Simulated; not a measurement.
# GaP/AlP: band offsets and transmission through a thin layer, part 4 of 6

Is the second crystal in GaP/AlP a barrier for electrons, for holes, or both? The lead is GaP zinc blende(001) and the layer set into it AlP zinc blende(001), on a common net of side 3.896 Å (+0.0 % and +0.0 % against typed lattice constants near PBE's). Layer spacings come from each crystal relaxed along the normal on that net, and the joins take bond lengths estimated from both crystals. The first steps treat the bulk crystals alone.

PBE DFT, plane waves, PAW files (the session's first sound run).

So far. Step 10 (Transmission through the layer, stack GaP 14 / AlP 10 …): At the listed wavevectors the lead's channels close after +0.06 eV and open again at +1.74 eV (grid energies). At +1.94 eV, 0.2 eV over the upper of these grid energies, the mean transmission is 1.1, and at -0.14 eV it is 0.25. In the worse lead the potential repeats within 0.6 meV, which the program lets pass.

**12. Transmission through the layer, stack GaP 14 / AlP 14, barrier thickness 19.26 Å**

Level of this step: PBE DFT, plane waves, PAW files; ballistic transmission by layer matching, the first crystal as both leads.

System of this step: GaP (14) / AlP (14). The cell holds 28 atoms: 14 P, 7 Ga and 7 Al. Cell: a = 3.896 Å, b = 3.896 Å, c = 38.517 Å, α = 90.0°, β = 90.0°, γ = 90.0°. Regions: 0: GaP, 14 atoms (7 P and 7 Ga); 1: AlP, 14 atoms (7 P and 7 Al). The structure's axis is c.

A thicker layer on the same net, with the same lead.

Input file input.yaml:

```yaml
crystal:
  lattice:
    - [3.8961583643, 0.0, 0.0]
    - [0.0, 3.8961583643, 0.0]
    - [0.0, 0.0, 38.516514148]
  atoms:
    - { symbol: P, position: [0.5, 0.0, 0.0] }
    - { symbol: Ga, position: [0.5, 0.5, 0.0357022057] }
    - { symbol: P, position: [0.0, 0.5, 0.0714044114] }
    - { symbol: Ga, position: [0.0, 0.0, 0.1071066171] }
    - { symbol: P, position: [0.5, 0.0, 0.1428088228] }
    - { symbol: Ga, position: [0.5, 0.5, 0.1785110285] }
    - { symbol: P, position: [0.0, 0.5, 0.2142132342] }
    - { symbol: Ga, position: [0.0, 0.0, 0.2499154399] }
    - { symbol: P, position: [0.5, 0.0, 0.2856176456] }
    - { symbol: Ga, position: [0.5, 0.5, 0.3213198514] }
    - { symbol: P, position: [0.0, 0.5, 0.3570220571] }
    - { symbol: Ga, position: [0.0, 0.0, 0.3927242628] }
    - { symbol: P, position: [0.5, 0.0, 0.4284264685] }
    - { symbol: Ga, position: [0.5, 0.5, 0.4641286742] }
    - { symbol: P, position: [0.0, 0.5, 0.500067578] }
    - { symbol: Al, position: [0.0, 0.0, 0.5357940112] }
    - { symbol: P, position: [0.5, 0.0, 0.5715204443] }
    - { symbol: Al, position: [0.5, 0.5, 0.6072468774] }
    - { symbol: P, position: [0.0, 0.5, 0.6429733105] }
    - { symbol: Al, position: [0.0, 0.0, 0.6786997437] }
    - { symbol: P, position: [0.5, 0.0, 0.7144261768] }
    - { symbol: Al, position: [0.5, 0.5, 0.7501526099] }
    - { symbol: P, position: [0.0, 0.5, 0.785879043] }
    - { symbol: Al, position: [0.0, 0.0, 0.8216054762] }
    - { symbol: P, position: [0.5, 0.0, 0.8573319093] }
    - { symbol: Al, position: [0.5, 0.5, 0.8930583424] }
    - { symbol: P, position: [0.0, 0.5, 0.9287847755] }
    - { symbol: Al, position: [0.0, 0.0, 0.9645112087] }
kpoints:
  mp_grid: { grid: [6, 6, 1] }
scf:
  occupations: { method: fixed }
  max_iter: 120
hamiltonian:
  xc: pbe
output:
  eigenvalues: true
  transmission:
    leads: [[6, 8]]
    kpoints: [[0.0, 0.0]]
    e_range: [-1.5, 3.6]
    de: 0.06
  write_potential: true
  write_density: true
  volumetric_format: npy
```

Started as:

```
$ dft run input.yaml --threads 8 --pin off --max-ram 20480MiB --backend cpu --events-out ev --progress --plain --runs-dir out
```

Numbers of over 12 decimals in the logs are rounded to 6 here.

The program printed:

```text
[...]
Crystal: 28 atoms, lattice volume = 584.683 Å³
Basis set: ecut = 420 eV, 11529 PW (Γ)
Bands: 119, of which v1, the nominal top of the filled ones, is band 91 counted from 1 (90 counted from 0)
Symmetry: 4 space group operations
[...]
k-points: 16 of 36
[...]
k-point 15: bands = [... 87 lower, 3.4407, 3.4423, 3.4450, 3.4465, 7.2891, 7.2941, 7.7371, 7.7486, ... 24 higher]
--- Transmission ---
  basis      : 137 plane waves across, 60 finite elements along
  points     : 1, as listed
[...]
channels       : 0.000000e0 a spin
[...]
slowest decay  : 0.0952 /Å at (0.0000, 0.0000)
  junction   : crystal 0 to crystal 0, 10.31 to 46.08 Å
    transmission   : 0.000000e0 a spin
[...]
[key lines of the parts left out:]
SCF converged after 8 iterations
Free energy (F): -40837.960004 eV
Fermi energy:    5.877239 eV
```

Run time: 24 s. Hardware: 8 threads of Arm Neoverse V2, shared host; peak memory 2.9 GiB.

One spin. Transmission, mean over the listed wavevectors against energy, zero at the highest filled level on the SCF mesh:

```
energy (eV)  transmission, mean over the listed wavevectors
    -1.5000                                            2.89
    -1.2600                                            2.74
    -1.0200                                            2.84
    -0.9000                                            2.94
    -0.7800                                            2.73
    -0.4800                                            1.82
    -0.2400                                           0.142
     0.0000                                          0.0263
     0.2400                                               0
     0.4800                                               0
     0.7200                                               0
     1.0200                                               0
     1.2600                                               0
     1.5000                                               0
     1.7400                                           0.747
     1.9800                                           0.964
     2.2200                                            1.97
     2.5200                                            1.72
     2.7600                                            2.02
     3.0000                                           0.999
     3.2400                                           0.998
     3.4800                                           0.996
```

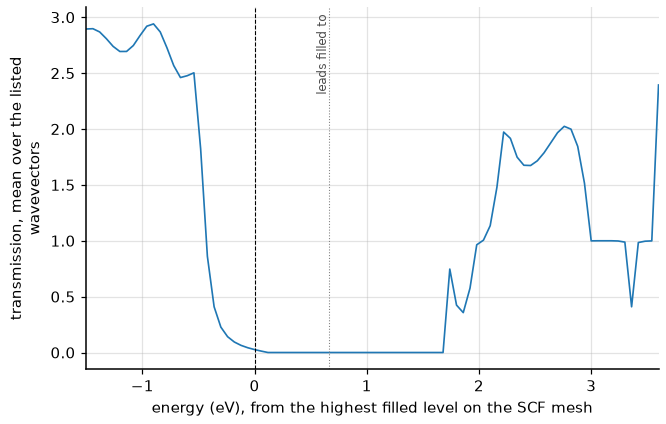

Transmission, mean over the listed wavevectors against energy.

At the listed wavevectors the lead's channels close after +0.06 eV and open again at +1.74 eV (grid energies). At +1.94 eV, 0.2 eV over the upper of these grid energies, the mean transmission is 0.70, and at -0.14 eV it is 0.074. In the worse lead the potential repeats within 0.7 meV, which the program lets pass.

**13. T(E) of the stack, stack GaP 14 / AlP 16, barrier thickness 22.01 Å**

System of this step: GaP (14) / AlP (16). The cell holds 30 atoms: 15 P, 7 Ga and 8 Al. Its edges and angles: a = 3.896 Å, b = 3.896 Å, c = 41.360 Å, α = 87.3°, β = 87.3°, γ = 90.0°. Regions: 0: GaP, 14 atoms (7 P and 7 Ga); 1: AlP, 16 atoms (8 P and 8 Al). The structure's axis is c.

A thicker layer on the same net, with the same lead.

Input file input.yaml:

```yaml
crystal:
  lattice:
    - [3.8961583643, 0.0, 0.0]
    - [0.0, 3.8961583643, 0.0]
    - [1.9480791822, 1.9480791822, 41.2686294818]
  atoms:
    - { symbol: P, position: [0.5, 0.0, 0.0] }
    - { symbol: Ga, position: [0.4833393485, 0.4833393485, 0.0333213031] }
    - { symbol: P, position: [-0.0333213031, 0.4666786969, 0.0666426062] }
    - { symbol: Ga, position: [-0.0499819546, -0.0499819546, 0.0999639093] }
    - { symbol: P, position: [0.4333573938, -0.0666426062, 0.1332852124] }
    - { symbol: Ga, position: [0.4166967423, 0.4166967423, 0.1666065155] }
    - { symbol: P, position: [-0.0999639093, 0.4000360907, 0.1999278186] }
    - { symbol: Ga, position: [-0.1166245608, -0.1166245608, 0.2332491216] }
    - { symbol: P, position: [0.3667147876, -0.1332852124, 0.2665704247] }
    - { symbol: Ga, position: [0.3500541361, 0.3500541361, 0.2998917278] }
    - { symbol: P, position: [-0.1666065155, 0.3333934845, 0.3332130309] }
    - { symbol: Ga, position: [-0.183267167, -0.183267167, 0.366534334] }
    - { symbol: P, position: [0.3000721814, -0.1999278186, 0.3998556371] }
    - { symbol: Ga, position: [0.2834115299, 0.2834115299, 0.4331769402] }
    - { symbol: P, position: [-0.2333595783, 0.2666404217, 0.4667191566] }
    - { symbol: Al, position: [-0.2500315357, -0.2500315357, 0.5000630714] }
    - { symbol: P, position: [0.2332965069, -0.2667034931, 0.5334069862] }
    - { symbol: Al, position: [0.2166245495, 0.2166245495, 0.5667509011] }
    - { symbol: P, position: [-0.300047408, 0.199952592, 0.6000948159] }
    - { symbol: Al, position: [-0.3167193654, -0.3167193654, 0.6334387307] }
    - { symbol: P, position: [0.1666086772, -0.3333913228, 0.6667826456] }
    - { symbol: Al, position: [0.1499367198, 0.1499367198, 0.7001265604] }
    - { symbol: P, position: [-0.3667352376, 0.1332647624, 0.7334704753] }
    - { symbol: Al, position: [-0.383407195, -0.383407195, 0.7668143901] }
    - { symbol: P, position: [0.0999208475, -0.4000791525, 0.8001583049] }
    - { symbol: Al, position: [0.0832488901, 0.0832488901, 0.8335022198] }
    - { symbol: P, position: [-0.4334230673, 0.0665769327, 0.8668461346] }
    - { symbol: Al, position: [-0.4500950247, -0.4500950247, 0.9001900494] }
    - { symbol: P, position: [0.0332330179, -0.4667669821, 0.9335339643] }
    - { symbol: Al, position: [0.0165610604, 0.0165610604, 0.9668778791] }
kpoints:
  mp_grid: { grid: [6, 6, 1] }
scf:
  occupations: { method: fixed }
  max_iter: 120
hamiltonian:
  xc: pbe
output:
  eigenvalues: true
  dos: { projected: true, e_range: [-5, 7], de: 0.05 }
  transmission:
    leads: [[6, 8]]
    kpoints: [[0.0, 0.0]]
    e_range: [-1.5, 3.6]
    de: 0.06
  write_potential: true
  write_density: true
  volumetric_format: npy
checkpoint:
  write: b16.run
  compress: false
  write_wavefunctions: false
```

The program printed:

```text
[...]
Crystal: 30 atoms, lattice volume = 626.460 Å³
Basis set: ecut = 420 eV, 12357 PW (Γ)
Bands: 125, of which v1, the nominal top of the filled ones, is band 95 counted from 1 (94 counted from 0)
Symmetry: 1 space group operations
k-points: 20 of 36 (time reversal used)
[...]
k-point 19: bands = [... 91 lower, 3.3649, 3.3735, 3.3980, 3.3981, 7.2167, 7.2392, 7.5279, 7.6121, ... 26 higher]
--- Transmission ---
  basis      : 137 plane waves across, 64 finite elements along
  points     : 1, as listed
[...]
channels       : 0.000000e0 a spin
[...]
slowest decay  : 0.0952 /Å at (0.0000, 0.0000)
  junction   : crystal 0 to crystal 0, 10.31 to 48.83 Å
    transmission   : 0.000000e0 a spin
[...]
[key lines of the parts left out:]
SCF converged after 8 iterations
Free energy (F): -42132.401491 eV
Fermi energy:    5.829093 eV
```

Wall time 34 s (8 threads); peak memory 3.4 GiB; 4.4 min of CPU time.

One spin. The transmission, mean over the listed wavevectors by energy, zero at the highest filled level on the SCF mesh:

```
energy (eV)  transmission, mean over the listed wavevectors
    -1.5000                                            2.92
    -1.2600                                            2.90
    -1.0200                                            2.62
    -0.7800                                            2.90
    -0.4800                                            2.21
    -0.2400                                          0.0869
     0.0000                                          0.0130
     0.2400                                               0
     0.4800                                               0
     0.7200                                               0
     1.0200                                               0
     1.2600                                               0
     1.5000                                               0
     1.7400                                          1.9e-5
     1.9800                                           0.996
     2.2200                                            1.81
     2.5200                                            2.02
     2.7600                                            1.60
     3.0000                                           0.999
     3.2400                                           0.997
     3.4800                                           0.999
```

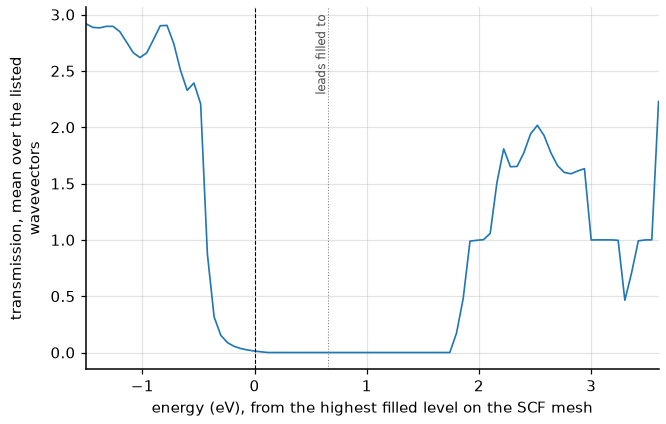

Transmission, mean over the listed wavevectors, plotted against energy.

At the listed wavevectors the lead's channels close after +0.06 eV and open again at +1.74 eV (grid energies). At +1.94 eV, 0.2 eV over the upper of these grid energies, the mean transmission is 0.99, and at -0.14 eV it is 0.041. In the worse lead the potential repeats within 0.7 meV, which the program lets pass.

**14. Side by side**

Times are for 8 threads of Arm Neoverse V2, shared host. The runs compared:

```
no.  barrier thickness (Å)  potential step in the lower lead (meV)   time  memory (GiB)
  1                   2.74                                     0.4  9.7 s           1.4
  2                    5.5                                     0.6   14 s           1.7
  3                   8.25                                     0.6   14 s           1.8
  4                     11                                     0.7   19 s           2.2
  5                  13.75                                     0.6   19 s           2.3
  6                   16.5                                     0.7   26 s           2.7
  7                  19.26                                     0.7   24 s           2.9
  8                  22.01                                     0.7   34 s           3.4
```

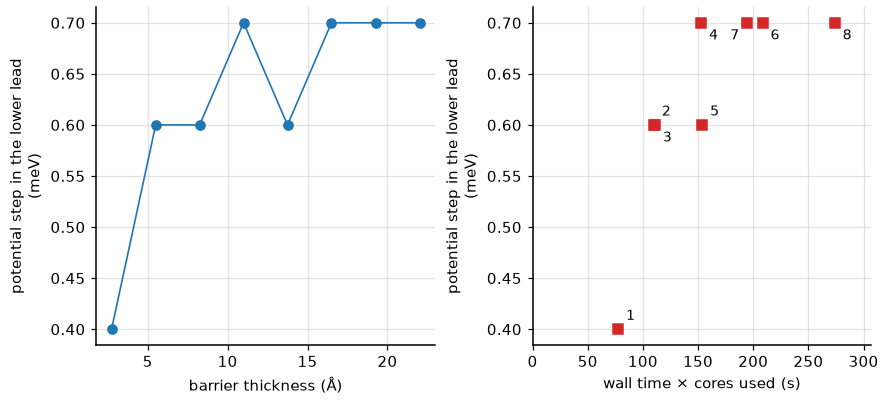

The series as plots; the last panel sets the first result against cost, with the runs numbered as in the table.

The runs together. The transmission, mean over the listed wavevectors by energy, zero at the highest filled level on the SCF mesh:

```
energy (eV)   2.74    5.5     11  13.75   19.26   22.01
     -1.500   2.82   2.84   2.97   2.86    2.89    2.92
     -1.260   2.81   2.76   2.84   2.97    2.74    2.90
     -1.020   2.80   2.64   2.78   2.79    2.84    2.62
     -0.480   2.71   2.17   1.51   1.45    1.82    2.21
      0.000   1.71  0.909  0.224  0.109  0.0263  0.0130
      0.480      0      0      0      0       0       0
      1.020      0      0      0      0       0       0
      1.500      0      0      0      0       0       0
      1.980   2.09   1.84   1.05   1.19   0.964   0.996
      2.400   2.36   2.12   1.93   1.89    1.68    1.77
      2.520   2.38   2.11   1.99   1.87    1.72    2.02
      2.580   2.38   2.09   1.99   1.87    1.79    1.93
      3.000  0.868  0.779  0.902  0.950   0.999   0.999
      3.480  1.000  0.999  1.000  1.000   0.996   0.999
```

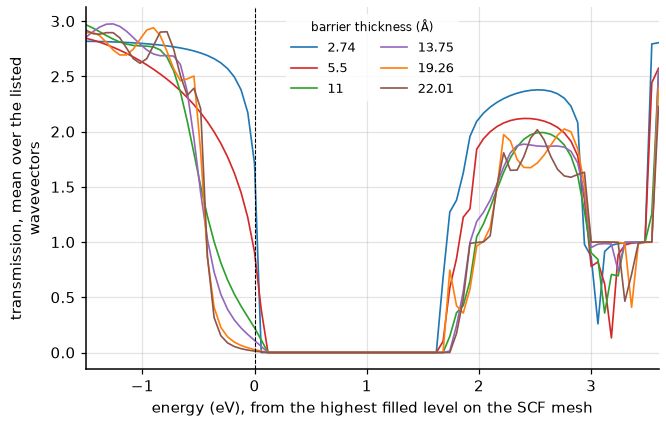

Transmission, mean over the listed wavevectors against energy.

**15. Band offsets**

This step: Band offsets by the line-up of averaged potentials, PBE DFT, plane waves, PAW files.

The middles of both crystals in the thickest stack are taken as bulk-like. The averaged potential there ties each bulk run's band edges to one scale.

Input file align.yaml:

```yaml
offset:
  left: { bulk: { run: GaP.run }, window: [6.193, 11.693], period: 2.7502 }
  right: { bulk: { run: AlP.run }, window: [26.825, 32.329], period: 2.7521 }
  interface: { run: b16.run, axis: 3 }
```

Started as:

```
$ dft align-bands align.yaml -- --threads 8 --pin off
```

The program printed:

```text
valence offset -0.486 eV, conduction offset -0.430 eV (right less left)
  left: levels by pbe on the potential of pbe; from 6.19 to 11.69 Å its average varies by 0.0006 eV and climbs by +0.0004; the bulk's density to 0.00 %
  right: levels by pbe on the potential of pbe; from 26.82 to 32.33 Å its average varies by 0.0001 eV and climbs by -0.0000; the bulk's density to 0.00 %
  line-up +0.2100 eV
```

Run time: 0.07 s. Hardware: 8 threads.

Numbers from this step:

- valence-band offset: -0.4865 eV
- conduction-band offset: -0.4303 eV
- line-up of the mean potentials: 0.2100 eV
- climb of the potential across the left window: 4.39e-4 eV
- climb of the potential across the right window: -2.66e-5 eV

The valence offset is -0.49 eV. Inside the windows the averaged potential varies by 6.0e-4 eV at most, within the program's limit of 0.03 eV. By hand: the valence edge lies +3.365 eV from the mean potential in the first crystal and +2.669 eV in the second, and the means differ by +0.210 eV across the join, so the offset is (+2.669) − (+3.365) + (+0.210) = -0.486 eV.

**16. The alignment as a diagram**

This step: Band alignment, PBE DFT, plane waves, PAW files.

No new run: the edges on one scale.

The band alignment (eV, zero at the valence edge of the left side):

```
           conduction bottom  valence top
GaP (PBE)               1.57         0.00
AlP (PBE)               1.14        -0.49
```

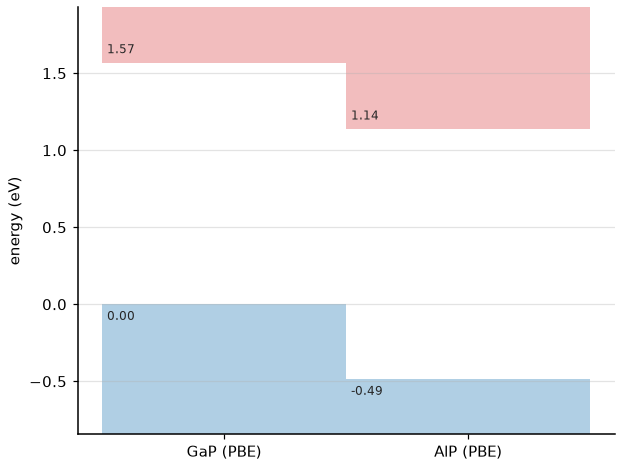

Band alignment. Shaded: valence and conduction bands.

(Part 4 of 6 ends here.)

[Logs are printed without paths, hosts, clocks, repeated set-up lines and the standing remarks that a program may print on its own settings, such as how far it seeks lower states.]

[Hosts, paths, dates, database ids (printed as entryN), source tags and the programs' standing remarks are cut or masked in the printed files.]
